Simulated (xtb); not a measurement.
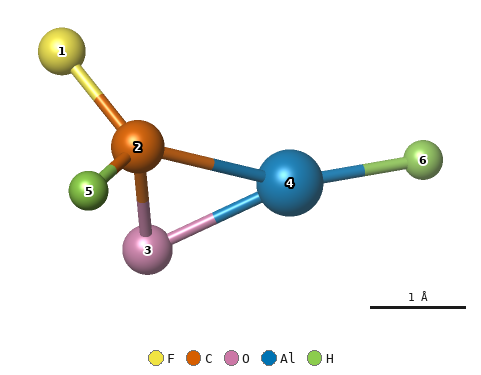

*The structure as given in the input (ball-and-stick view, seen at a tilt; atoms are numbered from 1 in the order of the input). Sticks mark near contacts.*

# Molecular dynamics of CH2AlFO

System: CH2AlFO.
Method: GFN2-xTB (xtb 6.7.1).

The geometry was optimised with GFN2-xTB.

## Input file (input.xyz)
```
6

F      0.73040900    -0.80101700     1.44415100
C      0.74670100    -0.12430600     0.26037000
O     -0.18606100    -0.89791800    -0.73912000
Al    -0.93130800     0.54547900    -0.39630200
H      1.76540600    -0.18722200    -0.13357400
H     -2.12515700     1.46498300    -0.43552600
```

## File input.inp
```
$md
   temp=200
   time=0.2
   step=2
   dump=20
   hmass=1
   shake=0
   nvt=false
$end
```

Launched with:
```bash
xtb input.xyz --input input.inp --md --gfn 2 > run.log
```

## What the program printed
```
* xtb version 6.7.1
   ID    Z sym.   atoms
    1    9 F      1
    2    6 C      2
    3    8 O      3
    4   13 Al     4
    5    1 H      5, 6

           -------------------------------------------------
          |                Calculation Setup                |
           -------------------------------------------------

          program call               : xtb input.xyz --input input.inp --md --gfn 2
          coordinate file            : input.xyz
          omp threads                :                     1

           -------------------------------------------------
          |                 G F N 2 - x T B                 |
           -------------------------------------------------

      * Hamiltonian:
        H0-scaling (s, p, d)           1.850000    2.230000    2.230000
        zeta-weighting                 0.500000
      * Dispersion:
        s8                             2.700000
        a1                             0.520000
        a2                             5.000000
        s9                             5.000000
      * Repulsion:
        kExp                           1.500000    1.000000
        rExp                           1.000000
      * Coulomb:
        alpha                          2.000000
        third order                    shell-resolved
        anisotropic                    true
        a3                             3.000000
        a5                             4.000000
        cn-shift                       1.200000
        cn-exp                         4.000000
        max-rad                        5.000000

          ...................................................
          :                      SETUP                      :
          :.................................................:
          :  # basis functions                  24          :
          :  # atomic orbitals                  23          :
          :  # shells                           11          :
          :  # electrons                        22          :
          :  max. iterations                   250          :
          :  Hamiltonian                  GFN2-xTB          :
          :  restarted?                      false          :
          :  GBSA solvation                  false          :
          :  PC potential                    false          :
          :  electronic temp.          300.0000000     K    :
          :  accuracy                    1.0000000          :
          :  -> integral cutoff          0.2500000E+02      :
          :  -> integral neglect         0.1000000E-07      :
          :  -> SCF convergence          0.1000000E-05 Eh   :
          :  -> wf. convergence          0.1000000E-03 e    :
          :  Broyden damping             0.4000000          :
          :  net charge                          0          :
          :  unpaired electrons                  0          :
          ...................................................

 iter      E             dE          RMSdq      gap      omega  full diag
   1    -12.9749779 -0.129750E+02  0.213E+01    2.89       0.0  T
   2    -13.0396402 -0.646623E-01  0.126E+01    2.42       1.0  T
   3    -12.9941519  0.454883E-01  0.600E+00    1.95       1.0  T
   4    -13.0389129 -0.447610E-01  0.242E+00    2.54       1.0  T
   5    -13.0514715 -0.125586E-01  0.119E+00    2.30       1.0  T
   6    -13.0516168 -0.145277E-03  0.388E-01    2.30       1.0  T
   7    -13.0516221 -0.527519E-05  0.175E-01    2.26       1.0  T
   8    -13.0516419 -0.198607E-04  0.111E-01    2.30       1.0  T
   9    -13.0516526 -0.106345E-04  0.407E-02    2.29       1.0  T
  10    -13.0516531 -0.486078E-06  0.338E-02    2.29       1.2  T
  11    -13.0516544 -0.136278E-05  0.453E-03    2.28       9.0  T
  12    -13.0516545 -0.356779E-07  0.161E-03    2.28      25.4  T
  13    -13.0516545 -0.157974E-08  0.407E-04    2.28     100.4  T
  14    -13.0516545 -0.222908E-09  0.629E-05    2.28     649.1  T

   *** convergence criteria satisfied after 14 iterations ***

         #    Occupation            Energy/Eh            Energy/eV
      -------------------------------------------------------------
         1        2.0000           -0.8076484             -21.9772
       ...           ...                  ...                  ...
         5        2.0000           -0.5421685             -14.7532
         6        2.0000           -0.5382020             -14.6452
         7        2.0000           -0.5010636             -13.6346
         8        2.0000           -0.4734079             -12.8821
         9        2.0000           -0.4663143             -12.6891
        10        2.0000           -0.4570554             -12.4371
        11        2.0000           -0.3817567             -10.3881 (HOMO)
        12                         -0.2977911              -8.1033 (LUMO)
        13                         -0.2329726              -6.3395
        14                         -0.2219550              -6.0397
        15                         -0.1486766              -4.0457
        16                         -0.1316087              -3.5813
       ...                                ...                  ...
        23                          1.4716434              40.0455
      -------------------------------------------------------------
                  HL-Gap            0.0839656 Eh            2.2848 eV
             Fermi-level           -0.3397739 Eh           -9.2457 eV

 SCC (total)                   0 d,  0 h,  0 min,  0.051 sec
 SCC setup                      ...        0 min,  0.000 sec (  0.224%)
 Dispersion                     ...        0 min,  0.000 sec (  0.072%)
 classical contributions        ...        0 min,  0.000 sec (  0.029%)
 integral evaluation            ...        0 min,  0.007 sec ( 13.753%)
 iterations                     ...        0 min,  0.042 sec ( 81.484%)
 molecular gradient             ...        0 min,  0.002 sec (  4.095%)
 printout                       ...        0 min,  0.000 sec (  0.306%)

         :::::::::::::::::::::::::::::::::::::::::::::::::::::
         ::                     SUMMARY                     ::
         :::::::::::::::::::::::::::::::::::::::::::::::::::::
         :: total energy             -12.985899431197 Eh    ::
         :: gradient norm              0.000033790802 Eh/a0 ::
         :: HOMO-LUMO gap              2.284820262045 eV    ::
         ::.................................................::
         :: SCC energy               -13.051654244591 Eh    ::
         :: -> isotropic ES            0.067415784292 Eh    ::
         :: -> anisotropic ES          0.001865531037 Eh    ::
         :: -> anisotropic XC         -0.009335201360 Eh    ::
         :: -> dispersion             -0.002171192659 Eh    ::
         :: repulsion energy           0.065754813394 Eh    ::
         :: add. restraining           0.000000000000 Eh    ::
         :: total charge               0.000000000000 e     ::
         :::::::::::::::::::::::::::::::::::::::::::::::::::::

           -------------------------------------------------
          |                Property Printout                |
           -------------------------------------------------

    * Orbital Energies and Occupations

         #    Occupation            Energy/Eh            Energy/eV
      -------------------------------------------------------------
         1        2.0000           -0.8076484             -21.9772
         2        2.0000           -0.6769020             -18.4194
         3        2.0000           -0.5990274             -16.3004
         4        2.0000           -0.5518975             -15.0179
         5        2.0000           -0.5421685             -14.7532
         6        2.0000           -0.5382020             -14.6452
         7        2.0000           -0.5010636             -13.6346
         8        2.0000           -0.4734079             -12.8821
         9        2.0000           -0.4663143             -12.6891
        10        2.0000           -0.4570554             -12.4371
        11        2.0000           -0.3817567             -10.3881 (HOMO)
        12                         -0.2977911              -8.1033 (LUMO)
        13                         -0.2329726              -6.3395
        14                         -0.2219550              -6.0397
        15                         -0.1486766              -4.0457
        16                         -0.1316087              -3.5813
        17                         -0.0727257              -1.9790
        18                         -0.0077851              -0.2118
        19                          0.1214805               3.3057
        20                          0.1651113               4.4929
        21                          0.3522902               9.5863
        22                          0.5280800              14.3698
        23                          1.4716434              40.0455
      -------------------------------------------------------------
                  HL-Gap            0.0839656 Eh            2.2848 eV
             Fermi-level           -0.3397739 Eh           -9.2457 eV

     #   Z          covCN         q      C6AA      α(0)
     1   9 F        0.796    -0.224    11.483     4.003
     2   6 C        3.354     0.103    23.096     7.561
     3   8 O        1.539    -0.385    20.644     6.129
     4  13 Al       2.479     0.453    94.353    20.012
     5   1 H        0.924     0.080     1.978     2.199
     6   1 H        0.888    -0.027     3.578     2.960

 Mol. C6AA /au·bohr⁶  :        633.781926
 Mol. C8AA /au·bohr⁸  :      26646.528063
 Mol. α(0) /au        :         42.865046

Wiberg/Mayer (AO) data.
largest (>0.10) Wiberg bond orders for each atom

 ---------------------------------------------------------------------------
     #   Z sym  total        # sym  WBO       # sym  WBO       # sym  WBO
 ---------------------------------------------------------------------------
     1   9 F    1.095 --     2 C    0.958
     2   6 C    3.660 --     1 F    0.958     5 H    0.936     4 Al   0.859
                             3 O    0.849
     3   8 O    2.328 --     4 Al   1.391     2 C    0.849
     4  13 Al   3.263 --     3 O    1.391     6 H    0.902     2 C    0.859
     5   1 H    0.994 --     2 C    0.936
     6   1 H    0.999 --     4 Al   0.902
 ---------------------------------------------------------------------------

Topologies differ in total number of bonds
Writing topology from bond orders to xtbtopo.mol

molecular dipole:
                 x           y           z       tot (Debye)
 q only:       -0.451       1.332      -0.360
   full:       -0.574       1.326      -0.506       3.891
molecular quadrupole (traceless):
                xx          xy          yy          xz          yz          zz
 q only:        3.334      -0.623      -1.050      -0.779      -0.423      -2.284
  q+dip:        5.776      -3.251      -1.071      -1.126      -0.412      -4.705
   full:        3.614       0.349      -2.327      -1.779      -1.599      -1.287

           -------------------------------------------------
          | TOTAL ENERGY              -12.985899431197 Eh   |
          | GRADIENT NORM               0.000033790802 Eh/α |
          | HOMO-LUMO GAP               2.284820262045 eV   |
           -------------------------------------------------
           -------------------------------------------------
          |               Molecular Dynamics                |
           -------------------------------------------------
 trajectories on xtb.trj or xtb.trj.<n>

 MD time /ps        :    0.20
 dt /fs             :    2.00
 SCC accuracy       :    2.00
 temperature /K     :  200.00
 max steps          :   100
 block length (av.) :  2500
 dumpstep(trj) /fs  :   20.00    10
 dumpstep(coords)/fs: 1000.00   500
 H atoms mass (amu) :     1
 # deg. of freedom  :    18
 SHAKE off
         time (ps)    <Epot>      Ekin   <T>   T     Etot       error
      0    0.00      0.00000   0.0228    0.    0.   -12.96310   -0.0000
 average properties
 Epot               :  -12.846476533104074
 Epot (accurate SCC):  -12.975069153718660
 Ekin               :   9.7697026093099895E-003
 Etot               :  -12.836706830494764
 T                  :   342.78122129006653
 normal exit of md()

------------------------------------------------------------------------
------------------------------------------------------------------------
 total:
 *  cpu-time:     0 d,  0 h,  0 min,  0.770 sec
 * ratio c/w:     0.489 speedup
 SCF:
 *  cpu-time:     0 d,  0 h,  0 min,  0.009 sec
 * ratio c/w:     0.183 speedup
 MD:
 *  cpu-time:     0 d,  0 h,  0 min,  0.739 sec
 * ratio c/w:     0.522 speedup
```

## Standard error
```
normal termination of xtb
```

## Trajectory as extended XYZ (Å, eV, eV/Å), 10 frames, from step=0 to step=9
```
6
Properties=species:S:1:pos:R:3 step=0 time_fs=0.0 energy=-353.36433
F     0.7304   -0.8010    1.4442
C     0.7467   -0.1243    0.2604
O    -0.1861   -0.8979   -0.7391
Al   -0.9313    0.5455   -0.3963
H     1.7654   -0.1872   -0.1336
H    -2.1252    1.4650   -0.4355
6
Properties=species:S:1:pos:R:3 step=1 time_fs=20.0 energy=-353.04820
F     0.7116   -0.7809    1.4694
C     0.7475   -0.1125    0.2190
O    -0.1595   -0.9159   -0.7742
Al   -0.9204    0.5478   -0.3769
H     1.6931   -0.2518   -0.2430
H    -2.0357    1.3078   -0.1154
6
Properties=species:S:1:pos:R:3 step=2 time_fs=40.0 energy=-353.11335
F     0.6732   -0.7384    1.4231
C     0.8697   -0.1845    0.2377
O    -0.1793   -0.8853   -0.7856
Al   -0.9406    0.5298   -0.3471
H     1.9115   -0.2631   -0.0234
H    -2.1305    1.3710   -0.3011
6
Properties=species:S:1:pos:R:3 step=3 time_fs=60.0 energy=-353.08263
F     0.6414   -0.7416    1.4317
C     0.7633   -0.1120    0.1395
O    -0.1389   -0.8858   -0.7705
Al   -0.8907    0.5005   -0.3144
H     1.7788   -0.4372   -0.1492
H    -2.1117    1.5356   -0.2822
6
Properties=species:S:1:pos:R:3 step=4 time_fs=80.0 energy=-352.95353
F     0.6335   -0.7238    1.4165
C     0.8634   -0.1420    0.2167
O    -0.1593   -0.9348   -0.8093
Al   -0.9156    0.5285   -0.3262
H     1.9296   -0.3736   -0.1103
H    -2.3159    1.5199   -0.0223
6
Properties=species:S:1:pos:R:3 step=5 time_fs=100.0 energy=-352.98398
F     0.6491   -0.7201    1.4518
C     0.7986   -0.1840    0.1890
O    -0.1772   -0.8400   -0.7910
Al   -0.8866    0.4898   -0.3456
H     1.8235   -0.2912   -0.2493
H    -2.2226    1.4007    0.0098
6
Properties=species:S:1:pos:R:3 step=6 time_fs=120.0 energy=-353.11339
F     0.6700   -0.7442    1.4484
C     0.7812   -0.1376    0.1838
O    -0.1214   -0.9642   -0.8187
Al   -0.9275    0.5623   -0.3200
H     1.8068   -0.3754   -0.1154
H    -2.1806    1.4175   -0.2452
6
Properties=species:S:1:pos:R:3 step=7 time_fs=140.0 energy=-352.87975
F     0.6877   -0.7712    1.4043
C     0.8006   -0.1439    0.2238
O    -0.1809   -0.8463   -0.7163
Al   -0.9216    0.5132   -0.3639
H     1.8241   -0.2601   -0.0561
H    -1.9756    1.3286   -0.3986
6
Properties=species:S:1:pos:R:3 step=8 time_fs=160.0 energy=-353.21048
F     0.7353   -0.8165    1.4447
C     0.7744   -0.0845    0.2647
O    -0.1840   -0.9423   -0.7461
Al   -0.9354    0.5638   -0.3914
H     1.7560   -0.0754   -0.1514
H    -2.0774    1.4598   -0.3442
6
Properties=species:S:1:pos:R:3 step=9 time_fs=180.0 energy=-353.13263
F     0.8073   -0.8246    1.4691
C     0.6818   -0.1397    0.3215
O    -0.1827   -0.8834   -0.7500
Al   -0.9361    0.5580   -0.4234
H     1.6367   -0.1899   -0.2367
H    -2.2134    1.6075   -0.4774
```

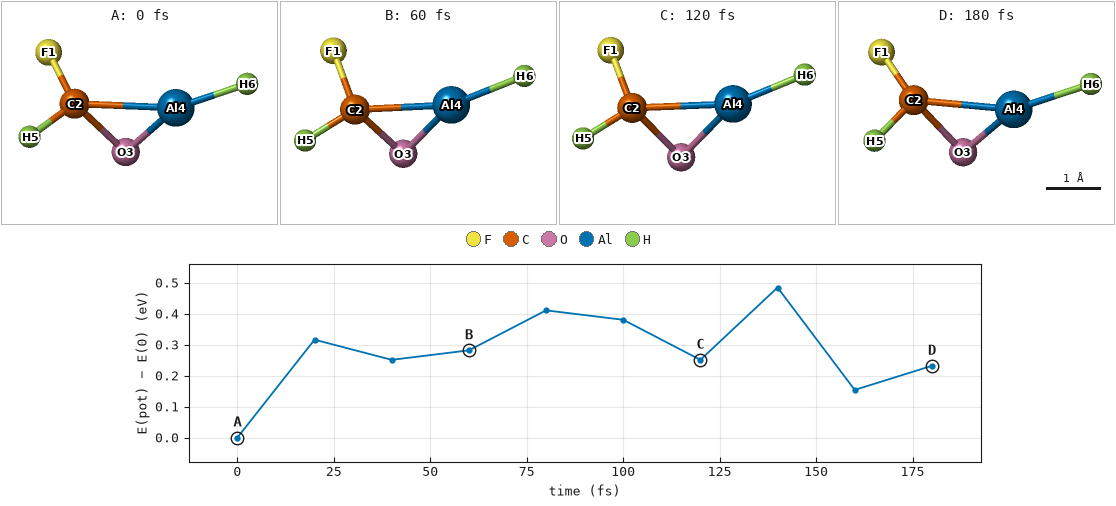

*Frames of the molecular dynamics (ball-and-stick, seen at a tilt) above the curves, on which the letters mark them.*

The trajectory kept here has 10 frames over 180 fs. The potential energy ends 0.232 eV above its first value. After an unweighted best fit of the last frame on the first, the root-mean-square displacement is 0.10 Å.

## Results in brief

- outcome: finished
- trajectory: 10 frames kept, 180 fs
- electrons treated: 22
- potential energy (first step): −12.985899 hartree
- dispersion energy (first step): −0.002171 hartree
- basis functions (first step): 24
- hardware: 1 thread of Intel Xeon @ 2.50GHz (Skylake/Cascade Lake), 189 GiB of memory available, shared host
- wall time: 1.8 s
- peak memory: 0.069 GiB

## Notes

Settings chosen away from the usual ones: method = gfn2-xtb; task = md; geo = {"prev": "A"}; x = {"md_temperature": 200, "md_time": 0.2, "time_step": 2, "md_dump": 20, "hydrogen_mass": 1, "shake": 0, "nvt": "false"}. These settings are looser than, or depart from, a standard set-up, so the numbers are not reference values for this system. So short a trajectory is not equilibrated.
